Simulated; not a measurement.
# Surface bands of Li(111), 15 layers

Aim: the slab bands of Li(111), 15 layers, with their weight on the outer layers.

Method: plane-wave DFT, PBE, built-in PAW.

### Step 1. The structure

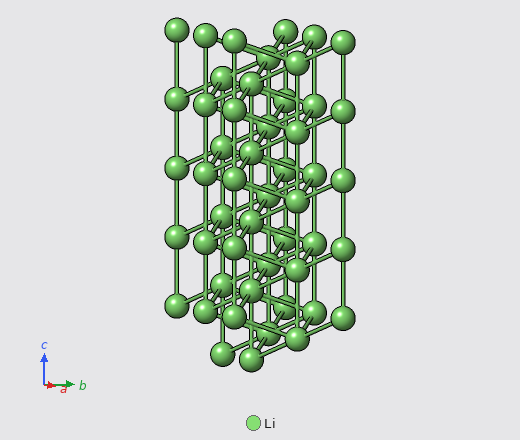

Start, viewed from the side, with the c axis up; lithium green. 2×1×1 cells are drawn. Some periodic images of atoms are drawn too.

The cell holds 15 atoms: 15 Li. Cell: a = 4.936 Å, b = 4.936 Å, c = 32.105 Å, α = 90.0°, β = 90.0°, γ = 60.0°. Vacuum lies along c.

### Step 2. Relaxation

The structure is relaxed first, because levels and dipoles at a surface follow the positions of the outer atoms.

Input file input.yaml:

```yaml
crystal:
  lattice:
    - [4.9356053327, 0.0, 0.0]
    - [2.4678026663, 4.2743596012, 0.0]
    - [0.0, 0.0, 32.1046670763]
  atoms:
    - { symbol: Li, position: [0.3333333333, 0.3333333333, 0.2803330736] }
    - { symbol: Li, position: [0.6666666667, 0.6666666667, 0.3117140631] }
    - { symbol: Li, position: [0.0, 0.0, 0.3430950526] }
    - { symbol: Li, position: [0.3333333333, 0.3333333333, 0.3744760421] }
    - { symbol: Li, position: [0.6666666667, 0.6666666667, 0.4058570316] }
    - { symbol: Li, position: [0.0, 0.0, 0.437238021] }
    - { symbol: Li, position: [0.3333333333, 0.3333333333, 0.4686190105] }
    - { symbol: Li, position: [0.6666666667, 0.6666666667, 0.5] }
    - { symbol: Li, position: [0.0, 0.0, 0.5313809895] }
    - { symbol: Li, position: [0.3333333333, 0.3333333333, 0.562761979] }
    - { symbol: Li, position: [0.6666666667, 0.6666666667, 0.5941429684] }
    - { symbol: Li, position: [0.0, 0.0, 0.6255239579] }
    - { symbol: Li, position: [0.3333333333, 0.3333333333, 0.6569049474] }
    - { symbol: Li, position: [0.6666666667, 0.6666666667, 0.6882859369] }
    - { symbol: Li, position: [0.0, 0.0, 0.7196669264] }
kpoints:
  mp_grid: { grid: [12, 12, 1] }
hamiltonian:
  xc: pbe
scf:
  occupations: { method: fermi_dirac, width: 0.1 }
  convergence: { dr2_threshold: 1.0e-08 }
efield:
  axis: 3
  dipole_correction: true
  ramp_position: 0.97
  ramp_width: 0.06
relax:
  f_tol: 0.01
  max_steps: 60
  constraints: [{ sites: [3, 4, 5, 6, 7, 8, 9, 10, 11] }]
output:
  write_potential: true
  write_density: true
  volumetric_format: npy
```

Started as:

```
$ dft run input.yaml --threads 2 --pin off --max-ram 3072MiB --backend cpu --events-out ev --progress --plain --runs-dir out
```

Numbers of over 12 decimals in the logs are rounded to 6 here.

The log of the run:

```text
Engine: dft, x86_64-unknown-linux-gnu
Pseudopotentials: kind: paw
Pseudopotential: Li, paw, valence charge 3, recommended cutoff 420 eV (normal), Li.paw
Functional definition: PBE
  parameter kappa = 0.804
  parameter beta = 0.066725
  exchange = pbe_x(kappa = kappa, mu = beta*pi^2/3)
  correlation = pbe_c(beta = beta)
Crystal: 15 atoms, lattice volume = 677.298 Å³
Basis set: ecut = 420 eV, 13301 PW (Γ), exchange–correlation on 72×72×432 points (8 copies of the dense FFT grid, shifted against one another)
Bands: 38, of which v1, the nominal top of the filled ones, is band 23 counted from 1 (22 counted from 0)
Symmetry: 6 space group operations
k-points: 19 of 144 (time reversal used)
Non-local potential: Li, projectors of the file, l = 0: 3, l = 1: 2, l = 2: 1
PAW form: soft (Blöchl's): semilocal exchange-correlation on the pseudo side does not see the compensation charge
PAW one-centre angular grid: Li, 110 points (default); XC on 64 Gauss nodes
Initial density: superposition of atomic densities (neutral atoms: chi_scale 0, normalization atom), corrected by the library's trained network
Initial wavefunctions: pseudopotential atomic-orbital guess
Functional: x = pbe(κ = 0.804, μ = 0.219515), c = pbe(β = 0.066725)
SCF iter   1: F=—  HF=-3068.951198 eV  |F-HF|=—  |Δ(HF+E_count)|=         —  Δρ=6.68e-4  dr2=9.30e-2  ethr=1.77e-3  p=0.000 e·Å  D=6.29e-14 V/Å  ΔV_dip=-0.00 eV  dr2_dipole=1.14e-7  V_vac-E_F(+/−)=2.78/2.78 eV  ⟨swp⟩=12.8  Hψ=4785  notcnv=0  defer=2
efield: sawtooth ramp at fractional position 0.9700 (set: `efield.ramp_position`, or a place that a band, a saddle search or an elastic batch's reference lends), width 0.0600; the density the first Hamiltonian is built on has a dipole p = 0.000 e·Å; the dipole correction subtracts the counter field D = 6.29e-14 V/Å, which shifts the + side's vacuum level by -0.00 eV against the − side's; the planar-averaged density in the ramp window peaks in size at 5.1e-7 e/Å³
preconditioner: auto → LDOS  [metal: Δε(μ)=0.027 eV  Ē_g=3.425 eV  σ=0.100 eV  W_gap=0.07  n_scr=70 (ndim 8)  ℏωp=5.5 eV  f_vac=0.444  D(μ)=7.80/eV (n_scr^D=14)  β→1.0]
SCF iter   2: F=—  HF=-3068.950731 eV  |F-HF|=—  |Δ(HF+E_count)|=   4.68e-4  Δρ=3.34e-4  dr2=8.59e-3  ethr=2.07e-4  p=-0.000 e·Å  D=-4.06e-7 V/Å  ΔV_dip=0.00 eV  dr2_dipole=1.59e-7  V_vac-E_F(+/−)=2.94/2.94 eV  ⟨swp⟩=2.1  Hψ=963  notcnv=0  defer=14
SCF iter   3: F=—  HF=-3068.950957 eV  |F-HF|=—  |Δ(HF+E_count)|=   2.26e-4  Δρ=9.54e-5  dr2=4.09e-4  ethr=1.91e-5  p=-0.000 e·Å  D=-7.65e-7 V/Å  ΔV_dip=0.00 eV  dr2_dipole=4.70e-9  V_vac-E_F(+/−)=2.93/2.93 eV  ⟨swp⟩=1.7  Hψ=763  notcnv=0  defer=14
SCF iter   4: F=—  HF=-3068.951051 eV  |F-HF|=—  |Δ(HF+E_count)|=   9.37e-5  Δρ=1.88e-5  dr2=3.30e-5  ethr=9.09e-7  p=0.000 e·Å  D=7.23e-8 V/Å  ΔV_dip=-0.00 eV  dr2_dipole=1.85e-10  V_vac-E_F(+/−)=2.95/2.95 eV  ⟨swp⟩=2.0  Hψ=787  notcnv=0  defer=14
SCF iter   5: F=—  HF=-3068.951072 eV  |F-HF|=—  |Δ(HF+E_count)|=   2.16e-5  Δρ=6.02e-6  dr2=4.72e-6  ethr=7.33e-8  p=0.000 e·Å  D=5.52e-8 V/Å  ΔV_dip=-0.00 eV  dr2_dipole=2.72e-11  V_vac-E_F(+/−)=2.95/2.95 eV  ⟨swp⟩=1.9  Hψ=798  notcnv=0  defer=14
SCF iter   6: F=—  HF=-3068.951080 eV  |F-HF|=—  |Δ(HF+E_count)|=   8.06e-6  Δρ=1.12e-6  dr2=5.86e-8  ethr=1.05e-8  p=0.000 e·Å  D=1.12e-8 V/Å  ΔV_dip=-0.00 eV  dr2_dipole=2.31e-12  V_vac-E_F(+/−)=2.95/2.95 eV  ⟨swp⟩=1.5  Hψ=741  notcnv=0  defer=13
SCF iter   7: F=-3068.951080 eV  HF=-3068.951080 eV  |F-HF|=1.70e-9  |Δ(HF+E_count)|=   3.34e-8  Δρ=2.89e-7  dr2=5.09e-9  ethr=2.22e-11  p=0.000 e·Å  D=3.58e-9 V/Å  ΔV_dip=-0.00 eV  dr2_dipole=6.07e-19  V_vac-E_F(+/−)=2.95/2.95 eV  ⟨swp⟩=8.2  Hψ=3224  notcnv=0
SCF 1 converged in 7 iterations: F = -3068.951080 eV  dr2 = 5.09e-9
  greatest PAW one-centre occupation: 1.000 electrons in one spin orbital (limit 2), on the Li atom at site 14 (counted from 0), in its partial waves of l = 0
relax step   1: F+E_penalty+E_count = -3068.95108021 eV  Δ(F+E_penalty+E_count) = +0.000e0 eV  max|allowed force component| = 1.830e-1 eV/Å  Δτ_max = 0.0000 Å  (7 SCF iters, accepted)
Initial density: handed on by an earlier stage of this run
Initial wavefunctions: those handed on with the density
iter 1 solved again at ethr=2.56e-4 eV; its pass at ethr=3.10e-3 eV (dr2=1.15e-1 eV) is discarded
SCF iter   1: F=—  HF=-3069.013895 eV  |F-HF|=—  |Δ(HF+E_count)|=         —  Δρ=1.18e-3  dr2=9.92e-2  ethr=2.56e-4  p=0.000 e·Å  D=3.58e-9 V/Å  ΔV_dip=-0.00 eV  dr2_dipole=3.89e-13  V_vac-E_F(+/−)=2.98/2.98 eV  ⟨swp⟩=1.0  Hψ=2851  notcnv=0  defer=23
efield: sawtooth ramp at fractional position 0.9700 (set: `efield.ramp_position`, or a place that a band, a saddle search or an elastic batch's reference lends), width 0.0600; the density the first Hamiltonian is built on has a dipole p = 0.000 e·Å; the dipole correction subtracts the counter field D = 3.58e-9 V/Å, which shifts the + side's vacuum level by -0.00 eV against the − side's; the planar-averaged density in the ramp window peaks in size at 6.3e-7 e/Å³
preconditioner: auto → LDOS  [metal: Δε(μ)=0.025 eV  Ē_g=3.490 eV  σ=0.100 eV  W_gap=0.06  n_scr=70 (ndim 8)  ℏωp=5.5 eV  f_vac=0.449  D(μ)=7.83/eV (n_scr^D=14)  β→1.0]
SCF iter   2: F=—  HF=-3068.997196 eV  |F-HF|=—  |Δ(HF+E_count)|=   1.67e-2  Δρ=4.05e-4  dr2=1.72e-3  ethr=2.20e-4  p=-0.000 e·Å  D=-8.55e-8 V/Å  ΔV_dip=0.00 eV  dr2_dipole=1.61e-11  V_vac-E_F(+/−)=2.90/2.90 eV  ⟨swp⟩=2.1  Hψ=842  notcnv=0  defer=23
SCF iter   3: F=—  HF=-3068.998664 eV  |F-HF|=—  |Δ(HF+E_count)|=   1.47e-3  Δρ=1.04e-4  dr2=3.47e-4  ethr=3.83e-6  p=-0.000 e·Å  D=-2.32e-8 V/Å  ΔV_dip=0.00 eV  dr2_dipole=1.57e-11  V_vac-E_F(+/−)=2.91/2.91 eV  ⟨swp⟩=2.0  Hψ=1003  notcnv=0  defer=23
SCF iter   4: F=—  HF=-3068.998685 eV  |F-HF|=—  |Δ(HF+E_count)|=   2.05e-5  Δρ=2.29e-5  dr2=8.61e-6  ethr=7.72e-7  p=0.000 e·Å  D=1.03e-7 V/Å  ΔV_dip=-0.00 eV  dr2_dipole=4.35e-13  V_vac-E_F(+/−)=2.91/2.91 eV  ⟨swp⟩=1.8  Hψ=723  notcnv=0  defer=23
SCF iter   5: F=—  HF=-3068.998738 eV  |F-HF|=—  |Δ(HF+E_count)|=   5.27e-5  Δρ=4.42e-6  dr2=3.28e-7  ethr=1.91e-8  p=0.000 e·Å  D=4.23e-8 V/Å  ΔV_dip=-0.00 eV  dr2_dipole=5.47e-15  V_vac-E_F(+/−)=2.91/2.91 eV  ⟨swp⟩=2.0  Hψ=912  notcnv=0  defer=23
SCF iter   6: F=—  HF=-3068.998738 eV  |F-HF|=—  |Δ(HF+E_count)|=   2.51e-7  Δρ=1.19e-6  dr2=3.21e-8  ethr=7.30e-10  p=0.000 e·Å  D=2.81e-8 V/Å  ΔV_dip=-0.00 eV  dr2_dipole=2.19e-14  V_vac-E_F(+/−)=2.91/2.91 eV  ⟨swp⟩=2.0  Hψ=845  notcnv=0  defer=23
SCF iter   7: F=-3068.998738 eV  HF=-3068.998738 eV  |F-HF|=2.09e-9  |Δ(HF+E_count)|=   3.36e-8  Δρ=3.09e-7  dr2=1.68e-9  ethr=2.22e-11  p=0.000 e·Å  D=8.03e-9 V/Å  ΔV_dip=-0.00 eV  dr2_dipole=3.25e-15  V_vac-E_F(+/−)=2.91/2.91 eV  ⟨swp⟩=7.8  Hψ=3117  notcnv=0
SCF 2 converged in 7 iterations: F = -3068.998738 eV  dr2 = 1.68e-9
  greatest PAW one-centre occupation: 1.000 electrons in one spin orbital (limit 2), on the Li atom at site 0 (counted from 0), in its partial waves of l = 0
relax step   2: F+E_penalty+E_count = -3068.99873790 eV  Δ(F+E_penalty+E_count) = -4.766e-2 eV  max|allowed force component| = 1.774e-2 eV/Å  Δτ_max = 0.1933 Å  (7 SCF iters, accepted)
SCF iter   1: F=—  HF=-3068.999400 eV  |F-HF|=—  |Δ(HF+E_count)|=         —  Δρ=1.41e-4  dr2=1.24e-3  ethr=2.83e-5  p=0.000 e·Å  D=8.03e-9 V/Å  ΔV_dip=-0.00 eV  dr2_dipole=2.38e-12  V_vac-E_F(+/−)=2.91/2.91 eV  ⟨swp⟩=2.1  Hψ=1426  notcnv=0  defer=26
efield: sawtooth ramp at fractional position 0.9700 (set: `efield.ramp_position`, or a place that a band, a saddle search or an elastic batch's reference lends), width 0.0600; the density the first Hamiltonian is built on has a dipole p = 0.000 e·Å; the dipole correction subtracts the counter field D = 8.03e-9 V/Å, which shifts the + side's vacuum level by -0.00 eV against the − side's; the planar-averaged density in the ramp window peaks in size at 5.7e-7 e/Å³
preconditioner: auto → LDOS  [metal: Δε(μ)=0.012 eV  Ē_g=3.468 eV  σ=0.100 eV  W_gap=0.03  n_scr=70 (ndim 8)  ℏωp=5.5 eV  f_vac=0.450  D(μ)=7.84/eV (n_scr^D=14)  β→1.0]
SCF iter   2: F=—  HF=-3068.999271 eV  |F-HF|=—  |Δ(HF+E_count)|=   1.30e-4  Δρ=4.03e-5  dr2=2.81e-5  ethr=2.76e-6  p=0.000 e·Å  D=3.82e-8 V/Å  ΔV_dip=-0.00 eV  dr2_dipole=4.84e-13  V_vac-E_F(+/−)=2.91/2.91 eV  ⟨swp⟩=1.2  Hψ=877  notcnv=0  defer=26
SCF iter   3: F=—  HF=-3068.999326 eV  |F-HF|=—  |Δ(HF+E_count)|=   5.58e-5  Δρ=1.00e-5  dr2=2.16e-6  ethr=6.25e-8  p=0.000 e·Å  D=1.25e-8 V/Å  ΔV_dip=-0.00 eV  dr2_dipole=1.43e-14  V_vac-E_F(+/−)=2.92/2.92 eV  ⟨swp⟩=2.0  Hψ=832  notcnv=0  defer=26
SCF iter   4: F=—  HF=-3068.999336 eV  |F-HF|=—  |Δ(HF+E_count)|=   9.73e-6  Δρ=2.53e-6  dr2=1.29e-7  ethr=4.81e-9  p=0.000 e·Å  D=2.15e-8 V/Å  ΔV_dip=-0.00 eV  dr2_dipole=4.70e-13  V_vac-E_F(+/−)=2.92/2.92 eV  ⟨swp⟩=2.1  Hψ=859  notcnv=0  defer=26
SCF iter   5: F=-3068.999336 eV  HF=-3068.999336 eV  |F-HF|=5.02e-9  |Δ(HF+E_count)|=   9.64e-8  Δρ=4.69e-7  dr2=5.34e-9  ethr=2.22e-11  p=0.000 e·Å  D=5.28e-9 V/Å  ΔV_dip=-0.00 eV  dr2_dipole=1.80e-13  V_vac-E_F(+/−)=2.92/2.92 eV  ⟨swp⟩=8.2  Hψ=3199  notcnv=0
SCF 3 converged in 5 iterations: F = -3068.999336 eV  dr2 = 5.34e-9
relax step   3: F+E_penalty+E_count = -3068.99933619 eV  Δ(F+E_penalty+E_count) = -5.983e-4 eV  max|allowed force component| = 2.389e-3 eV/Å  Δτ_max = 0.0185 Å  (5 SCF iters, accepted)
NSCF: frozen V_eff on 19 k-points
the band table was solved once a step of the walk had ended and its energy, with any forces and stress, was formed, with the checks that follow a solve (4603 applications of the Hamiltonian). They found nothing against the state; the energy, forces and stress were not computed again (output.eigenvalues in the input reference)
WARN: The output density's exchange-correlation potential varies sharply where the density is thin. Do not read a vacuum level from v_tot or v_xc, or from such a field of the output density. On a cell that repeats whose density bears no net charge and no dipole along the vacuum's axis use v_es (v_loc + v_h of the components); under efield.dipole_correction with no amplitude use v_es + v_field, which holds any externa [...]
SCF converged after 5 iterations
Free energy (F): -3068.999336 eV
Harris-Foulkes:  -3068.999336 eV  (|F-HF|=5.02e-9)
Internal energy: -3068.742911 eV  (E = F + TS)
E sigma→0 (E₀):  -3068.871124 eV
Entropy (-TS):   -0.256425 eV (-17.095 meV/atom)
Fermi energy:    -1.063095 eV
Dipole field:    D = -0.000000 V/Å  (p = -0.000001 e·Å, saw-weighted, corrected)
Work function:   Φ+ = 2.9182 eV   Φ− = 2.9182 eV
Levels:          The Fermi level and band energies are counted from a zero that moves with the ramp; work functions are not
--- Per-component energies (eV) ---
  E_band       = -1469.802372
  E_kinetic    = 314.117235
  E_local      = -15264.175677  (includes V_loc(G=0)·N_el)
  E_nonlocal   = -499.056311
  E_hartree    = 7179.772979
  E_xc         = -148.289369
  E_vxc        = -190.800954  (∫ρ·V_xc dr)
  E_paw        = -315.009697  (= ΣΔE_a)
  E_vpaw       = -189.438086  (= ΣTr[D̂ρ^β])
  E_aug_tail   = 0.000202  (compensation charges beyond the density's cutoff)
  E_efield     = 0.000000  (sawtooth field / dipole correction)
  E_vefield    = 0.000000  (∫n·V_field dr)
  E_ewald      = 5663.897728
  E_smearing   = -0.256425  (= −TS)
  E_closure    = -0.000000  (closes the sum)
  Σ components = -3068.999336   (vs F -3068.999336, Δ=0.00e0)
--- Forces (eV/Å), atoms counted from 1 ---
  atom   1  Li     0.00000000     0.00000000     0.00238856
  atom   2  Li    -0.00000000     0.00000000    -0.00189723
  atom   3  Li     0.00000000     0.00000000     0.00005025
  atom   4  Li     0.00000000     0.00000000    -0.01125490
  atom   5  Li    -0.00000000     0.00000000     0.11253762
  atom   6  Li     0.00000000    -0.00000000    -0.04196843
  atom   7  Li     0.00000000     0.00000000     0.00893630
  atom   8  Li     0.00000000     0.00000000     0.00000002
  atom   9  Li     0.00000000    -0.00000000    -0.00893626
  atom  10  Li     0.00000000     0.00000000     0.04196849
  atom  11  Li    -0.00000000    -0.00000000    -0.11253762
  atom  12  Li    -0.00000000    -0.00000000     0.01125492
  atom  13  Li     0.00000000    -0.00000000    -0.00005027
  atom  14  Li    -0.00000000    -0.00000000     0.00189725
  atom  15  Li     0.00000000    -0.00000000    -0.00238858
  max |Σ_I F_I| component: 1.15e-7 eV/Å
--- Band table (eV; the first three rows and the last of 19) ---
  k-point 0: bands = [... 19 lower, -2.2048, -1.3635, -0.4306, 0.4895, 1.2682, 1.2682, 1.2846, 1.3339, ... 11 higher]
  k-point 1: bands = [... 19 lower, -2.1605, -1.3207, -0.3944, 0.5007, 0.5725, 0.6902, 0.8561, 1.0012, ... 11 higher]
  k-point 2: bands = [... 19 lower, -2.0280, -1.1941, -0.2989, -0.2370, 0.0551, 0.1872, 0.4268, 0.5028, ... 11 higher]
  k-point 18: bands = [... 19 lower, -2.1592, -2.1511, -1.6519, -1.6519, -1.6287, -0.9410, -0.9410, -0.8970, ... 11 higher]
--- Relaxed structure (3 steps of the walk, 3 accepted, 0 SCFs on fresh bases) ---
  F+E_penalty+E_count = -3068.99933619 eV   max|allowed force component| = 2.389e-3 eV/Å
  atoms:
    - { symbol: Li, position: [0.333333, 0.333333, 0.283284] }
    - { symbol: Li, position: [0.666667, 0.666667, 0.318050] }
    - { symbol: Li, position: [0, 0, 0.341370] }
    - { symbol: Li, position: [0.333333, 0.333333, 0.374476] }
    - { symbol: Li, position: [0.666667, 0.666667, 0.4058570316] }
    - { symbol: Li, position: [0.0, 0.0, 0.437238] }
    - { symbol: Li, position: [0.333333, 0.333333, 0.468619] }
    - { symbol: Li, position: [0.666667, 0.666667, 0.500000] }
    - { symbol: Li, position: [0.0, 0.0, 0.531381] }
    - { symbol: Li, position: [0.333333, 0.333333, 0.562761979] }
    - { symbol: Li, position: [0.666667, 0.666667, 0.5941429684] }
    - { symbol: Li, position: [0.0, 0.0, 0.6255239579] }
    - { symbol: Li, position: [0.333333, 0.333333, 0.658630] }
    - { symbol: Li, position: [0.666667, 0.666667, 0.681950] }
    - { symbol: Li, position: [0, 0, 0.716716] }
```

Run time: 77 s. Hardware: 2 threads of AMD EPYC 7R43, shared host; peak memory 0.93 GiB.

The steps of the relaxation:

```tsv
step	energy less that of the first step (eV)	largest force component (eV/Å)
1	0.0000	0.1830
2	-0.0477	0.0177
3	-0.0483	0.0024
```

The run keeps the 6 symmetry operations that it works with, so distortions that break them were not tested.

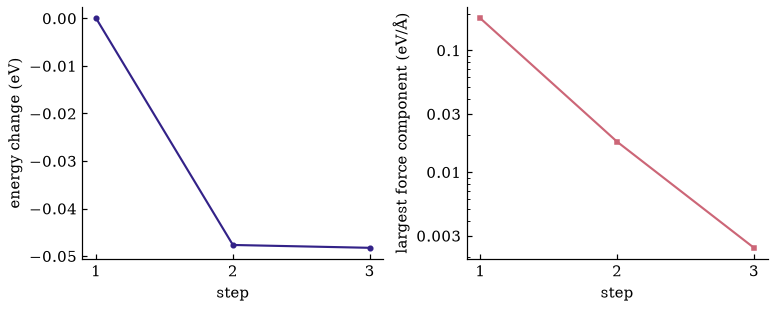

Energy and largest force along the relaxation.

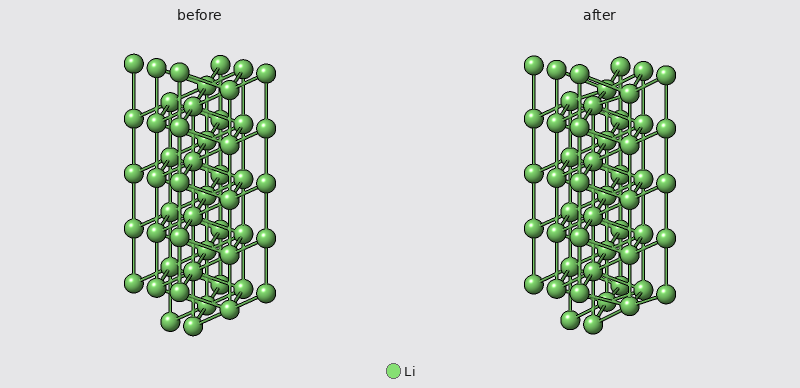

The structure before and after the relaxation, drawn at the same scale.

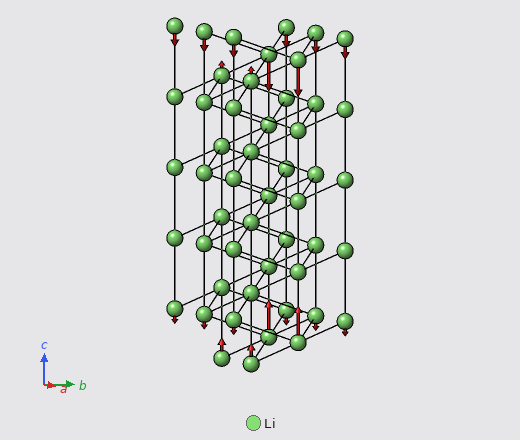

Displacements in the relaxation, exaggerated; the longest in the cell stands for 0.20 Å. 2×1×1 cells are drawn. Some periodic images of atoms are drawn too.

The atoms that moved most (Å):

```tsv
atom	dx	dy	dz	length
Li14	0.000	0.000	-0.203	0.203
Li2	0.000	0.000	0.203	0.203
Li15	0.000	0.000	-0.095	0.095
Li1	0.000	0.000	0.095	0.095
Li13	0.000	0.000	0.055	0.055
Li3	0.000	0.000	-0.055	0.055
```

Numbers from this step:

```yaml
energy_at_zero_smearing: -3068.8711 eV
work_function_upper_face: 2.918 eV
```

The relaxation took 3 steps and lowered the energy by 0.048 eV; the largest force on the free atoms ends at 0.0024 eV/Å.

The work function of the upper face is 2.92 eV.

(Continued in part 2 of 2.)

[Logs are printed without paths, hosts, clocks, repeated set-up lines and the standing remarks that a program may print on its own settings, such as how far it seeks lower states.]

[Hosts, paths, dates, database ids (printed as entryN), source tags and the programs' standing remarks are cut or masked in the printed files.]

[Maps of the electrostatic potential energy from the program leave out the sawtooth potential of an applied field or a dipole correction, so their vacuum need not be flat; planar profiles and work functions include it.]
